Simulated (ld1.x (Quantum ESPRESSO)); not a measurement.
# A TM potential for Tm, from input to tests

Task: generate the file, and judge it by its errors in other configurations, its logarithmic derivatives, its ghosts and its cutoff.

Program: ld1.x (Quantum ESPRESSO) 7.5. Reference atom: LDA (PW92), scalar-relativistic, spherical and spin-unpolarised. All values are calculated.

### 1 The design

The settings as typed:

| Quantity | Value |
| --- | --- |
| element | thulium (Tm, Z = 69) |
| type | norm-conserving Troullier–Martins (Kleinman–Bylander form) |
| frozen core | [Kr] |
| valence charge | 33 |
| reference configuration | 4d10 4f12 5s2 5p6 5d0 6s0 6p0 (charge +3) |
| partial waves | 5s (bound): rc 1.45 bohr; 4d (bound): rc 0.55 bohr; 4f (bound): rc 0.90 bohr; 5p (bound): rc 2.20 bohr |
| local potential | the p channel |
| core correction | Bessel-smoothed model core, default radius (core density twice the valence density) |

The nodes and maxima of the atom's own shells, from an earlier all-electron run, set the scale for the radii.

All-electron outer shells of the reference configuration (LDA (PW92), scalar-relativistic, ld1.x):

```tsv
shell	level (eV)	outermost node (bohr)	outermost maximum (bohr)
4s	-475.82	0.26	0.46
4p	-359.56	0.26	0.49
4d	-205.17	0.24	0.50
5s	-84.17	0.59	1.08
5p	-56.52	0.63	1.23
4f	-36.10	–	0.49
5d	-25.25	0.71	1.70
6s	-23.94	1.43	2.66
6p	-17.69	1.68	3.21
```

### 2 The generation run

Tm.in reads:

```
 &input
   title='Tm', zed=69., rel=1, dft='PW', iswitch=3,
   config='[Xe] 4f12 5d0 6s0 6p0',
   nld=4, rlderiv=2.40, eminld=-17.0, emaxld=5.0, deld=0.04
 /
 &inputp
   pseudotype=2, tm=.true., lloc=1,
   nlcc=.true., new_core_ps=.true.,
   file_pseudopw='Tm.UPF', file_wfcaegen='ae.wfc', file_wfcncgen='nc.wfc', file_beta='beta', file_chi='chi'
 /
4
5S  1  0   2.00   0.00  1.45  1.45  0.0
4D  3  2  10.00   0.00  0.55  0.55  0.0
4F  4  3  12.00   0.00  0.90  0.90  0.0
5P  2  1   6.00   0.00  2.20  2.20  0.0
 &test
   configts(1)='4d10 4f12 5s2 5p6 5d0 6s0 6p0'
 /
```

Started as:

```bash
$ ld1.x < Tm.in > Tm.out
```

What the program wrote to Tm.out (without the banner and most projector matrices):

```text
     Program LD1 v.7.5
     --------------------------- All-electron run ----------------------------

     Tm
     scalar relativistic calculation

     atomic number is 69.00
     dft =PW   lsd =0 sic =0 latt =0  beta=0.20 tr2=1.0E-14
     Exchange-correlation= PW
                           (   1   4   0   0   0   0   0)
     mesh =1269 r(mesh) = 101.07810 a.u. xmin = -7.00 dx = 0.01250
     1 Ry =  13.60569312 eV, c = 137.03599908

     n l     nl                  e(Ry)          e(Ha)          e(eV)
     1 0     1S 1( 2.00)     -4356.4378     -2178.2189    -59272.3562
     2 0     2S 1( 2.00)      -737.1433      -368.5716    -10029.3453
     2 1     2P 1( 6.00)      -651.3782      -325.6891     -8862.4524
     3 0     3S 1( 2.00)      -167.5887       -83.7943     -2280.1598
     3 1     3P 1( 6.00)      -141.6225       -70.8112     -1926.8721
     4 0     4S 1( 2.00)       -34.9721       -17.4861      -475.8203
     4 1     4P 1( 6.00)       -26.4275       -13.2138      -359.5650
     3 2     3D 1(10.00)      -109.5071       -54.7536     -1489.9203
     5 0     5S 1( 2.00)        -6.1864        -3.0932       -84.1698
     5 1     5P 1( 6.00)        -4.1542        -2.0771       -56.5209
     4 2     4D 1(10.00)       -15.0796        -7.5398      -205.1682
     4 3     4F 1(12.00)        -2.6531        -1.3266       -36.0974
     5 2     5D 1( 0.00)        -1.8560        -0.9280       -25.2524
     6 0     6S 1( 0.00)        -1.7595        -0.8797       -23.9391
     6 1     6P 1( 0.00)        -1.3004        -0.6502       -17.6934

     final scf error:  7.5E-15 reached in  24 iterations

     Etot =  -27114.689198 Ry,  -13557.344599 Ha, -368914.140349 eV

     Ekin =   29469.213704 Ry,   14734.606852 Ha,  400949.078230 eV
     Encl =  -66503.859696 Ry,  -33251.929848 Ha, -904831.106519 eV
     Eh   =   10471.202097 Ry,    5235.601048 Ha,  142467.962355 eV
     Exc  =    -551.245302 Ry,    -275.622651 Ha,   -7500.074415 eV

     normalization and overlap integrals

     s(1S/1S) =  1.000000  <r> =   0.0200  <r2> =    0.0005  r(max) =   0.0126
     s(2S/2S) =  1.000000  <r> =   0.0849  <r2> =    0.0085  r(max) =   0.0718
     s(2P/2P) =  1.000000  <r> =   0.0754  <r2> =    0.0069  r(max) =   0.0588
     s(3S/3S) =  1.000000  <r> =   0.2212  <r2> =    0.0559  r(max) =   0.2026
     s(3P/3P) =  1.000000  <r> =   0.2205  <r2> =    0.0563  r(max) =   0.2001
     s(4S/4S) =  1.000000  <r> =   0.4977  <r2> =    0.2798  r(max) =   0.4623
     s(4P/4P) =  1.000000  <r> =   0.5281  <r2> =    0.3175  r(max) =   0.4860
     s(3D/3D) =  1.000000  <r> =   0.1999  <r2> =    0.0469  r(max) =   0.1638
     s(5S/5S) =  1.000000  <r> =   1.2063  <r2> =    1.6361  r(max) =   1.0815
     s(5P/5P) =  1.000000  <r> =   1.4108  <r2> =    2.2536  r(max) =   1.2256
     s(4D/4D) =  1.000000  <r> =   0.5704  <r2> =    0.3778  r(max) =   0.4983
     s(4F/4F) =  1.000000  <r> =   0.7483  <r2> =    0.7308  r(max) =   0.4921
     s(5D/5D) =  1.000000  <r> =   2.0481  <r2> =    4.8330  r(max) =   1.6962
     s(6S/6S) =  1.000000  <r> =   2.8910  <r2> =    9.3182  r(max) =   2.6602
     s(6P/6P) =  1.000000  <r> =   3.4747  <r2> =   13.5084  r(max) =   3.2088

     ------------------------ End of All-electron run ------------------------

     --------------------- Generating NC pseudopotential ---------------------

      Generating local pot.: lloc=1, matching radius rcloc =   2.2000

      Computing core charge for nlcc:

       r > 0.32 : true rho core
      Core charge pseudized with two Bessel functions
      Integrated core pseudo-charge :  26.91

      Wfc   5S  rcut= 1.442  Using Troullier-Martins method

      Wfc   4D  rcut= 0.544  Using Troullier-Martins method

      Wfc   4F  rcut= 0.897  Using Troullier-Martins method

       Warning: n=3, l=2 expected 0 nodes, found 1
       Setting wfc to zero for this iteration
       (This warning will only be printed once per wavefunction)

     ------------------- End of pseudopotential generation -------------------

     [... the all-electron block is printed once more ...]


     Computing logarithmic derivative in   2.39208

       Warning: n=4, l=3 expected 0 nodes, found 1
       Setting wfc to zero for this iteration
       (This warning will only be printed once per wavefunction)

       Warning: n=2, l=0 expected 1 nodes, found 2
       Setting wfc to zero for this iteration
       (This warning will only be printed once per wavefunction)

     Computing logarithmic derivative in   2.39208
     Computing the partial wave expansion
     R is outside the sphere for l=    0 j= 0.00
       no projector for channel:   1
     R is outside the sphere for l=    2 j= 0.00
     R is outside the sphere for l=    3 j= 0.00

     ---------------------- Testing the pseudopotential ----------------------

     Tm
     scalar relativistic calculation

     atomic number is 69.00   valence charge is 33.00
     dft =PW   lsd =0 sic =0 latt =0  beta=0.20 tr2=1.0E-14
     mesh =1269 r(mesh) = 101.07810 xmin = -7.00 dx = 0.01250

     n l     nl             e AE (Ry)        e PS (Ry)    De AE-PS (Ry)
     3 2     4D   1(10.00)      -15.07959      -15.07947       -0.00011
     4 3     4F   1(12.00)       -2.65311       -2.65300       -0.00011
     1 0     5S   1( 2.00)       -6.18637       -6.18639        0.00003
     2 1     5P   1( 6.00)       -4.15421       -4.15421        0.00000
     4 2     5D   1( 0.00)       -1.85602       -1.62762       -0.22840  !
     2 0     6S   1( 0.00)       -1.75949       -1.87374        0.11425  !
     3 1     6P   1( 0.00)       -1.30044       -1.33398        0.03354  !

     eps = 9.4E-15  iter = 18

     Etot =  -27114.689198 Ry,  -13557.344599 Ha, -368914.140349 eV
     Etotps = -1379.254980 Ry,    -689.627490 Ha,  -18765.719996 eV

     Ekin =     901.028038 Ry,     450.514019 Ha,   12259.110986 eV
     Encl =   -2121.605728 Ry,   -1060.802864 Ha,  -28865.916463 eV
     Ehrt =     986.844674 Ry,     493.422337 Ha,   13426.705797 eV
     Ecxc =    -288.051248 Ry,    -144.025624 Ha,   -3919.136877 eV
     (Ecc =    -188.473587 Ry,     -94.236794 Ha,   -2564.313793 eV)
     Epseu=    -857.470717 Ry,    -428.735359 Ha,  -11666.483439 eV

     ---------------------- End of pseudopotential test ----------------------
```

It took 4.8 s on 1 thread of Neoverse-V1, shared host. This counts the later configuration tests of the new file too.

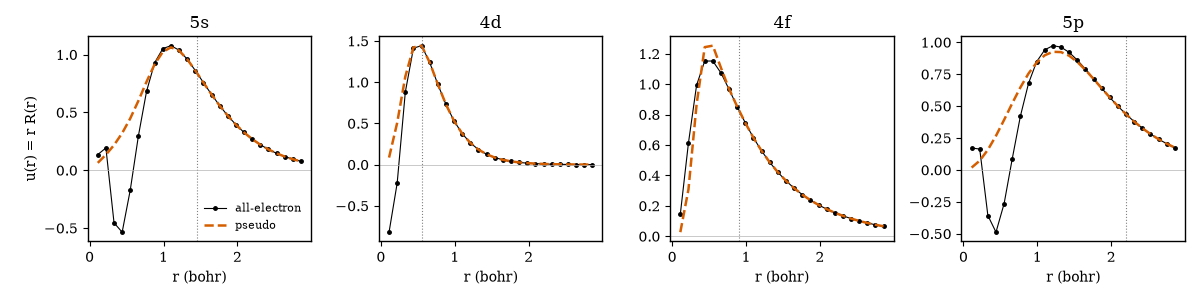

Bound waves of the atom and their pseudo partners (5s, 4d, 4f, 5p), with the matching radii dotted. The curves join 26 sampled radii, too few to resolve the innermost nodes.

(Part 1 of 2 ends here.)
